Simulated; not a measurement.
## Electronic structure of Cu9N (slab) in real space

```
CELL_PARAMETERS angstrom
2.55619 2.55619 0.00000
-2.55619 2.55619 0.00000
0.00000 0.00000 29.46000
ATOMIC_POSITIONS crystal
Cu 0.00000 0.00000 0.24718
Cu 0.50000 0.50000 0.24718
Cu 0.50000 0.00000 0.31406
Cu 0.00000 0.50000 0.31400
Cu 0.50000 0.50000 0.37611
Cu 0.00000 0.00000 0.37611
Cu 0.50000 0.00000 0.43833
Cu 0.00000 0.50000 0.43812
Cu 0.50000 0.50000 0.50000
Cu 0.00000 0.00000 0.50000
Cu 0.50000 0.00000 0.56167
Cu 0.00000 0.50000 0.56188
Cu 0.50000 0.50000 0.62389
Cu 0.00000 0.00000 0.62389
Cu 0.50000 0.00000 0.68594
Cu 0.00000 0.50000 0.68600
Cu 0.50000 0.50000 0.75282
Cu 0.00000 0.00000 0.75282
N 0.50000 0.00000 0.75999
N 0.50000 0.00000 0.24001
```

Computed without spin polarisation.

Theory: DFT PBE, scalar-relativistic, plane waves, PAW.

The density is the valence pseudo-density of a PAW calculation; it isn't the true density close to the nuclei.

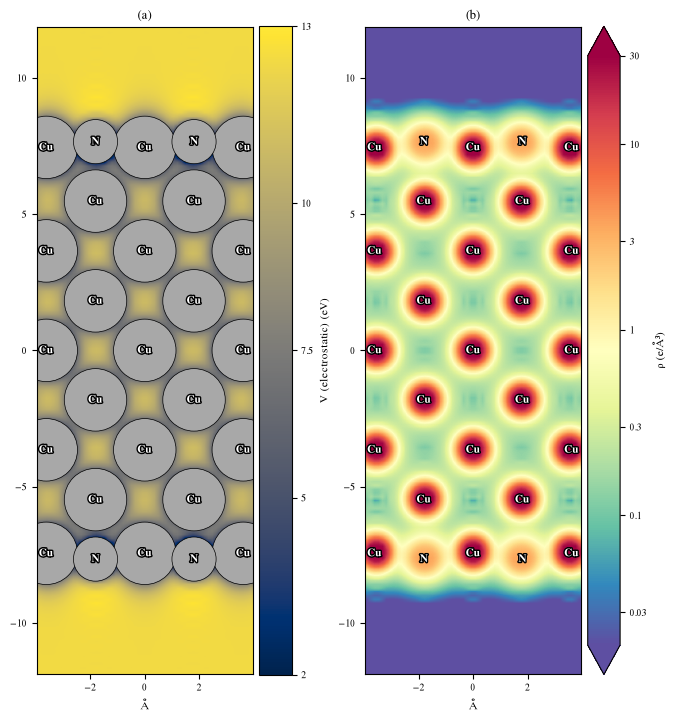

Figure 1. (a) electrostatic potential (local pseudopotential plus Hartree) felt by an electron; (b) valence pseudo-density on the (010) plane of the calculation cell, a cut from vacuum to vacuum. Grey discs cover the atomic cores in the potential map.

What does the map show?

- The plane passes through Cu and N nuclei.
- Cu–N (1.82 Å): ρ is about 0.96 e/Å³ halfway.
- The density dies away to nearly zero in the vacuum.

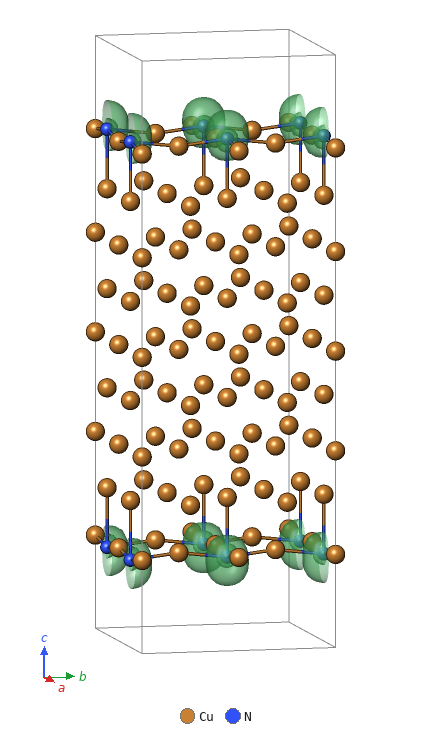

Figure 2. Isosurface of the electron localisation function at 0.65 (green), seen slightly off an axis. Only the valence region is drawn (cores and ρ < 0.01 e/Å³ removed). Sticks mark near contacts.

Identify the bonds, lone pairs and shells in this picture.

The ELF exceeds this value in two regions wrapped around N (the valence shell of each), counted in one cell of 20 atoms. Counts are for one cell; the picture repeats the cell along the surface. Along the contacts the grid gives the following. Cu–N (1.82 Å): the ELF peaks at about 0.80 in the valence shell of N, 0.6 Å from its nucleus, and is about 0.30 at the midpoint.

Does the calculation give a band gap?

It is gapless in this calculation (a metal or semimetal).

Timing: the PBE relaxation behind this (20 atoms in its input) took 11 min on 4 threads of Arm Neoverse V1, with a peak memory of 3.3 GiB. Launch command: `dft run input.yaml --threads 4 --pin off --max-ram 10240MiB --backend cpu --events-out ev --progress --plain --runs-dir out`. The host was shared, and the program was a development build.
